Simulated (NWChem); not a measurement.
# C3H5F2: energy and gradient calculation

System: C3H5F2, multiplicity 2.
Method: HF/def2-SVP, UHF (NWChem 7.3.0).

The geometry comes from this level: PBE0-D4/def2-TZVP.

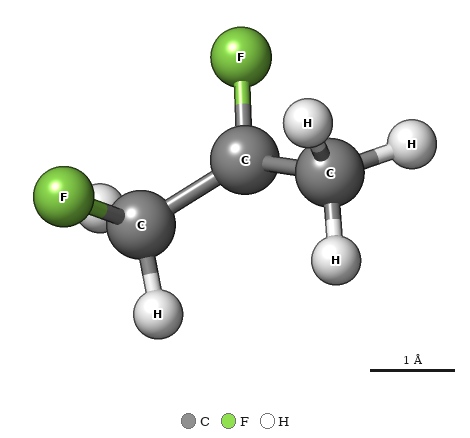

Figure 1. The structure as given in the input (ball-and-stick view, seen at a tilt). Bond lengths as drawn: C–C 1.47 Å, C–F 1.34 to 1.41 Å and C–H 1.09 to 1.10 Å.

Summary:

- outcome: converged
- total energy: −315.093477 hartree
- basis functions: 95
- largest force: 1.348 eV/Å
- ⟨S²⟩: 0.762
- hardware: 1 thread of Intel Xeon (Granite Rapids), 16 GiB of memory available, shared host
- wall time: 16 s
- peak memory: 0.1 GiB

Input:
```
start run
title "C3H5F2 hf"
memory stack 880 mb heap 220 mb global 1100 mb
geometry units angstrom noautosym nocenter noautoz
  C     0.333500   -0.880000    0.938800
  C     0.299800   -0.243900   -0.389900
  F     1.465400   -0.287200   -1.058200
  C    -0.602200    0.836900   -0.798500
  F    -0.284700    2.048800   -0.161600
  H     0.962600   -0.311600    1.637400
  H     0.743700   -1.891000    0.875100
  H    -0.671300   -0.932100    1.359600
  H    -1.632600    0.597200   -0.525400
  H    -0.531000    1.011600   -1.874400
end
basis spherical bse
  * library def2-SVP
end
scf
  doublet
  uhf
  thresh 1e-08
  maxiter 80
  print low
end
task scf gradient
```

Run as:
```bash
nwchem run.nw > run.out
```

The program's output:
```
Northwest Computational Chemistry Package (NWChem) 7.3.0
             --------------------------------------------------------

           Job information
           ---------------

    nwchem branch   = 7.3.0
    use scalapack   = T
    input           = run.nw
    prefix          = run.
    data base       = ./run.db
    status          = startup
    nproc           =        1

           Memory information
           ------------------

    heap     =     28835840 doubles =      220.0 Mbytes
    stack    =    115343357 doubles =      880.0 Mbytes
    global   =    144179200 doubles =     1100.0 Mbytes (distinct from heap & stack)
    total    =    288358397 doubles =     2200.0 Mbytes
    verify   = yes
    hardfail = no

           Directory information
           ---------------------

  0 permanent = .
  0 scratch   = .

                                NWChem Input Module
                                -------------------

                                     C3H5F2 hf
                                     ---------

 Scaling coordinates for geometry "geometry" by  1.889725989
 (inverse scale =  0.529177249)

                             Geometry "geometry" -> ""
                             -------------------------

 Output coordinates in angstroms (scale by  1.889725989 to convert to a.u.)

  No.       Tag          Charge          X              Y              Z
 ---- ---------------- ---------- -------------- -------------- --------------
    1 C                    6.0000     0.33350000    -0.88000000     0.93880000
    2 C                    6.0000     0.29980000    -0.24390000    -0.38990000
    3 F                    9.0000     1.46540000    -0.28720000    -1.05820000
    4 C                    6.0000    -0.60220000     0.83690000    -0.79850000
    5 F                    9.0000    -0.28470000     2.04880000    -0.16160000
    6 H                    1.0000     0.96260000    -0.31160000     1.63740000
    7 H                    1.0000     0.74370000    -1.89100000     0.87510000
    8 H                    1.0000    -0.67130000    -0.93210000     1.35960000
    9 H                    1.0000    -1.63260000     0.59720000    -0.52540000
   10 H                    1.0000    -0.53100000     1.01160000    -1.87440000

      Atomic Mass
      -----------

      C                 12.000000
      F                 18.998400
      H                  1.007825

 Effective nuclear repulsion energy (a.u.)     180.2295552656

            Nuclear Dipole moment (a.u.)
            ----------------------------
        X                 Y               Z
 ---------------- ---------------- ----------------
    18.3006733912    23.8228306750   -20.7935999153

            XYZ format geometry
            -------------------
    10
 geometry
 C                     0.33350000    -0.88000000     0.93880000
 C                     0.29980000    -0.24390000    -0.38990000
 F                     1.46540000    -0.28720000    -1.05820000
 C                    -0.60220000     0.83690000    -0.79850000
 F                    -0.28470000     2.04880000    -0.16160000
 H                     0.96260000    -0.31160000     1.63740000
 H                     0.74370000    -1.89100000     0.87510000
 H                    -0.67130000    -0.93210000     1.35960000
 H                    -1.63260000     0.59720000    -0.52540000
 H                    -0.53100000     1.01160000    -1.87440000

 ==============================================================================
                                internuclear distances
 ------------------------------------------------------------------------------
       center one      |      center two      | atomic units |  angstroms
 ------------------------------------------------------------------------------
    2 C                |   1 C                |     2.78451  |     1.47350
    3 F                |   2 C                |     2.54035  |     1.34429
    4 C                |   2 C                |     2.77004  |     1.46584
    5 F                |   4 C                |     2.65582  |     1.40540
    6 H                |   1 C                |     2.07602  |     1.09858
    7 H                |   1 C                |     2.06529  |     1.09291
    8 H                |   1 C                |     2.06094  |     1.09060
    9 H                |   4 C                |     2.06471  |     1.09260
   10 H                |   4 C                |     2.06417  |     1.09231
 ------------------------------------------------------------------------------
                         number of included internuclear distances:          9
 ==============================================================================

 ==============================================================================
                                 internuclear angles
 ------------------------------------------------------------------------------
        center 1       |       center 2       |       center 3       |  degrees
 ------------------------------------------------------------------------------
    2 C                |   1 C                |   6 H                |   111.29
    2 C                |   1 C                |   7 H                |   110.82
    2 C                |   1 C                |   8 H                |   110.33
    6 H                |   1 C                |   7 H                |   107.50
    6 H                |   1 C                |   8 H                |   107.88
    7 H                |   1 C                |   8 H                |   108.91
    1 C                |   2 C                |   3 F                |   114.49
    1 C                |   2 C                |   4 C                |   125.71
    3 F                |   2 C                |   4 C                |   114.75
    2 C                |   4 C                |   5 F                |   111.74
    2 C                |   4 C                |   9 H                |   110.42
    2 C                |   4 C                |  10 H                |   110.63
    5 F                |   4 C                |   9 H                |   106.80
    5 F                |   4 C                |  10 H                |   107.08
    9 H                |   4 C                |  10 H                |   110.05
 ------------------------------------------------------------------------------
                            number of included internuclear angles:         15
 ==============================================================================

 Summary of "ao basis" -> "" (spherical)
 ------------------------------------------------------------------------------
       Tag                 Description            Shells   Functions and Types
 ---------------- ------------------------------  ------  ---------------------
 *                          def2-SVP                  on all atoms

                      Basis "ao basis" -> "ao basis" (spherical)
                      -----
  [basis functions not shown]

 Summary of "ao basis" -> "ao basis" (spherical)
 ------------------------------------------------------------------------------
       Tag                 Description            Shells   Functions and Types
 ---------------- ------------------------------  ------  ---------------------
 C                          def2-SVP                 6       14   3s2p1d
 F                          def2-SVP                 6       14   3s2p1d
 H                          def2-SVP                 3        5   2s1p

                                 NWChem SCF Module
                                 -----------------

                                     C3H5F2 hf

  ao basis        = "ao basis"
  functions       =    95
  atoms           =    10
  alpha electrons =    21
  beta  electrons =    20
  charge          =   0.00
  wavefunction    = UHF
  input vectors   = atomic
  output vectors  = ./run.movecs
  use symmetry    = F
  symmetry adapt  = F

 Forming initial guess at       0.0s

 Starting SCF solution at       0.2s

       Final UHF  results
       ------------------

         Total SCF energy =   -315.093477160123
      One electron energy =   -792.766263979485
      Two electron energy =    297.443231553748
 Nuclear repulsion energy =    180.229555265613

                       Sz =      0.5000
                 Sz(Sz+1) =      0.7500
                      S^2 =      0.7618

        Time for solution =     13.4s

                              NWChem Gradients Module
                              -----------------------

                         UHF ENERGY GRADIENTS

    atom               coordinates                        gradient
                 x          y          z           x          y          z
   1 C       0.630224  -1.662959   1.774075   -0.002378   0.001667  -0.010706
   2 C       0.566540  -0.460904  -0.736804   -0.010649   0.007015   0.012118
   3 F       2.769204  -0.542729  -1.999708    0.008065  -0.001886  -0.005705
   4 C      -1.137993   1.581512  -1.508946    0.002496  -0.025765  -0.004101
   5 F      -0.538005   3.871671  -0.305380    0.004454   0.019538   0.008871
   6 H       1.819050  -0.588839   3.094237    0.001302   0.000783   0.001564
   7 H       1.405389  -3.573472   1.653699    0.000794  -0.001440   0.000547
   8 H      -1.268573  -1.761414   2.569271   -0.000894   0.000462   0.000108
   9 H      -3.085167   1.128544  -0.992862   -0.003398  -0.001157   0.001123
  10 H      -1.003444   1.911647  -3.542102    0.000207   0.000783  -0.003820

 Task  times  cpu:       15.0s     wall:       15.0s
 Total times  cpu:       15.0s     wall:       15.0s
```
